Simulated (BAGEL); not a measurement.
# SiCNCl2F (SMILES N#C[Si](F)(Cl)Cl): HF/6-31G(d) (density fitting with cc-pvqz-jkfit, spherical functions)

What is the energy change on altering one bond length of SiCNCl2F at HF/6-31G* (density fitting with cc-pvqz-jkfit, spherical functions)? 

Program for the calculation: BAGEL 1.2.2.

5 further runs of the same task are left out: 5 that didn't finish.

## 1. The molecule

The species is SiCNCl2F (6 atoms), meant as a singlet with charge 0. SMILES: `N#C[Si](F)(Cl)Cl`. Geometry: relaxed at PBE0-D4/def2-TZVP.

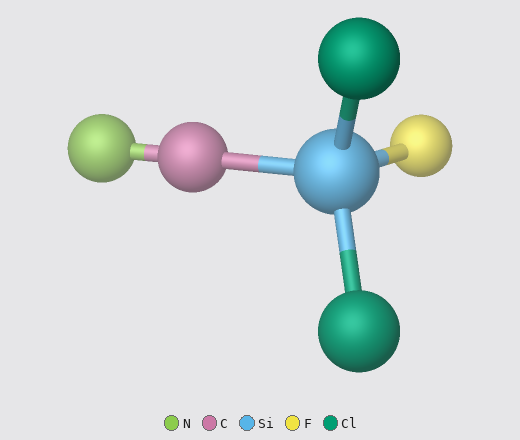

The structure, seen from a chosen angle (nitrogen green, carbon pink, silicon blue, fluorine yellow, chlorine teal).

## 2. A single-point energy at HF/6-31G(d) (density fitting with cc-pvqz-jkfit, spherical functions)

Contents of input.json:

```json
{ "bagel": [

{
  "title": "molecule",
  "basis": "6-31gs.json",
  "df_basis": "cc-pvqz-jkfit",
  "angstrom": "true",
  "geometry": [
    { "atom": "N", "xyz": [    1.752600,   -1.361000,    1.114200 ] },
    { "atom": "C", "xyz": [    0.923100,   -0.763300,    0.585900 ] },
    { "atom": "Si", "xyz": [   -0.381900,    0.210300,   -0.249400 ] },
    { "atom": "F", "xyz": [   -1.471500,   -0.801900,   -0.758800 ] },
    { "atom": "Cl", "xyz": [    0.422900,    1.177100,   -1.812500 ] },
    { "atom": "Cl", "xyz": [   -1.203100,    1.474700,    1.074300 ] }
  ]
},
{ "title": "hf" },
{ "title": "print", "file": "orbitals.molden", "orbitals": "true" }

]}
```

The basis set 6-31G* is read from a file made from the Basis Set Exchange's data (not shown).

On the command line:

```bash
BAGEL_NUM_THREADS=1 BAGEL input.json > input.out
```

Log:

```text
* using 1 threads per process

  ===============================================================
  ===============================================================

  *** Geometry ***

  { "atom" : "N", "xyz" : [      3.311934,     -2.571917,      2.105533 ] },
  { "atom" : "C", "xyz" : [      1.744406,     -1.442428,      1.107191 ] },
  { "atom" : "Si", "xyz" : [     -0.721686,      0.397409,     -0.471298 ] },
  { "atom" : "F", "xyz" : [     -2.780732,     -1.515371,     -1.433924 ] },
  { "atom" : "Cl", "xyz" : [      0.799165,      2.224397,     -3.425129 ] },
  { "atom" : "Cl", "xyz" : [     -2.273530,      2.786779,      2.030133 ] },

  Number of auxiliary basis functions:      762

  Since a DF basis is specified, we compute 2- and 3-index integrals:
    o Being stored without compression. Storage requirement is 0.056 GB

  Number of basis functions:       96
  Number of electrons      :       70

    * METHOD: MOLECULE                             0.81

  *** RHF ***

  === Nuclear Repulsion ===
   414.6372201205

      * DIIS with orbital gradients will be used.

  === RHF iteration (6-31gs.json) ===
      0      -1399.48995076          0.02144064           0.29
      1      -1399.59248540          0.01940356           0.27
      2      -1399.79947330          0.00178454           0.27
      3      -1399.80198339          0.00091627           0.28
      4      -1399.80261109          0.00013602           0.29
      5      -1399.80263405          0.00005188           0.33
      6      -1399.80263704          0.00001844           0.29
      7      -1399.80263746          0.00000413           0.30
      8      -1399.80263747          0.00000198           0.32
      9      -1399.80263748          0.00000054           0.23
     10      -1399.80263748          0.00000031           0.21
     11      -1399.80263748          0.00000017           0.21
     12      -1399.80263748          0.00000010           0.21
     13      -1399.80263748          0.00000004           0.22
     14      -1399.80263748          0.00000002           0.21
     15      -1399.80263748          0.00000001           0.22
    * SCF iteration converged.

    * Permanent dipole moment:
           (    0.455961,    -0.507373,     0.308515) a.u.

    * METHOD: HF                                   4.54

    * METHOD: PRINT                                0.02

  ===============================================================
```

Run time: 5.7 s. Hardware: 1 thread of Intel Xeon Platinum 8488C (Sapphire Rapids), shared host; peak memory 0.22 GiB.

## 3. The distorted shape

Contents of input.json:

```json
{ "bagel" : [

{
  "title" : "molecule",
  "basis" : "6-31gs.json",
  "df_basis" : "cc-pvqz-jkfit",
  "angstrom" : true,
  "geometry" : [
    { "atom" : "N", "xyz" : [       1.108776,      -2.134420,       2.364648 ] },
    { "atom" : "C", "xyz" : [       0.279276,      -1.536720,       1.836348 ] },
    { "atom" : "Si", "xyz" : [      -1.025724,      -0.563120,       1.001048 ] },
    { "atom" : "F", "xyz" : [      -2.115324,      -1.575320,       0.491648 ] },
    { "atom" : "Cl", "xyz" : [       0.422900,       1.177100,      -1.812500 ] },
    { "atom" : "Cl", "xyz" : [      -1.846924,       0.701280,       2.324748 ] }
  ]
},

{
  "title" : "hf"
},

{
  "title" : "print",
  "file" : "orbitals.molden",
  "orbitals" : true
}

]}
```

The basis set 6-31G* is read from a file made from the Basis Set Exchange's data (not shown).

On the command line:

```bash
BAGEL_NUM_THREADS=1 BAGEL input.json > input.out
```

Log:

```text
* using 1 threads per process

  ===============================================================
  ===============================================================

  *** Geometry ***

  { "atom" : "N", "xyz" : [      2.095283,     -4.033469,      4.468537 ] },
  { "atom" : "C", "xyz" : [      0.527755,     -2.903980,      3.470195 ] },
  { "atom" : "Si", "xyz" : [     -1.938337,     -1.064143,      1.891707 ] },
  { "atom" : "F", "xyz" : [     -3.997383,     -2.976923,      0.929080 ] },
  { "atom" : "Cl", "xyz" : [      0.799165,      2.224397,     -3.425129 ] },
  { "atom" : "Cl", "xyz" : [     -3.490181,      1.325227,      4.393137 ] },

  Number of auxiliary basis functions:      762

  Since a DF basis is specified, we compute 2- and 3-index integrals:
    o Being stored without compression. Storage requirement is 0.056 GB

  Number of basis functions:       96
  Number of electrons      :       70

    * METHOD: MOLECULE                             1.11

  *** RHF ***

  === Nuclear Repulsion ===
   354.7787169820

      * DIIS with orbital gradients will be used.

  === RHF iteration (6-31gs.json) ===
      0      -1399.17661604          0.02316815           0.30
      1      -1399.07131409          0.02644227           0.24
      2      -1399.59676100          0.00293225           0.21
      3      -1399.60759505          0.00112672           0.23
      4      -1399.60953334          0.00022854           0.23
      5      -1399.60964311          0.00008551           0.25
      6      -1399.60965425          0.00003640           0.28
      7      -1399.60965696          0.00001427           0.22
      8      -1399.60965738          0.00000692           0.23
      9      -1399.60965749          0.00000388           0.29
     10      -1399.60965753          0.00000255           0.24
     11      -1399.60965754          0.00000123           0.25
     12      -1399.60965755          0.00000067           0.27
     13      -1399.60965755          0.00000033           0.28
     14      -1399.60965755          0.00000014           0.22
     15      -1399.60965755          0.00000008           0.23
     16      -1399.60965755          0.00000006           0.21
     17      -1399.60965755          0.00000004           0.21
     18      -1399.60965755          0.00000002           0.21
     19      -1399.60965755          0.00000002           0.21
     20      -1399.60965755          0.00000001           0.21
    * SCF iteration converged.

    * Permanent dipole moment:
           (    1.388778,     0.717285,    -1.914913) a.u.

    * METHOD: HF                                   5.56

    * METHOD: PRINT                                0.02

  ===============================================================
```

Run time: 7.2 s. Hardware: 1 thread of Intel Xeon Platinum 8488C (Sapphire Rapids), shared host; peak memory 0.22 GiB.

## 4. What came out

At HF/6-31G* (density fitting with cc-pvqz-jkfit, spherical functions):

```
                                                           quantity           value
                                          first shape: total energy  -1399.80264 Eh
                                         first shape: dipole moment          1.90 D
                                           first shape: HOMO energy       -13.49 eV
                                           first shape: LUMO energy         2.49 eV
                                         first shape: HOMO–LUMO gap        15.98 eV
                                      distorted shape: total energy  -1399.60966 Eh
                                     distorted shape: dipole moment          6.28 D
                                       distorted shape: HOMO energy       -10.26 eV
                                       distorted shape: LUMO energy        -3.25 eV
                                     distorted shape: HOMO–LUMO gap         7.00 eV
energy change with the Si3–Cl5 bond stretched from 2.006 to 3.611 Å        5.251 eV
```

One bond (distorted shape) is far stretched, which a spin-restricted single reference describes badly; a broken-symmetry solution may lie lower. With the Si3–Cl5 bond stretched from 2.006 to 3.611 Å the energy rises by 5.25 eV (507 kJ/mol). The first shape isn't relaxed at this level, so the change isn't measured from a minimum. A restricted reference can't describe the breaking bond well at this length.
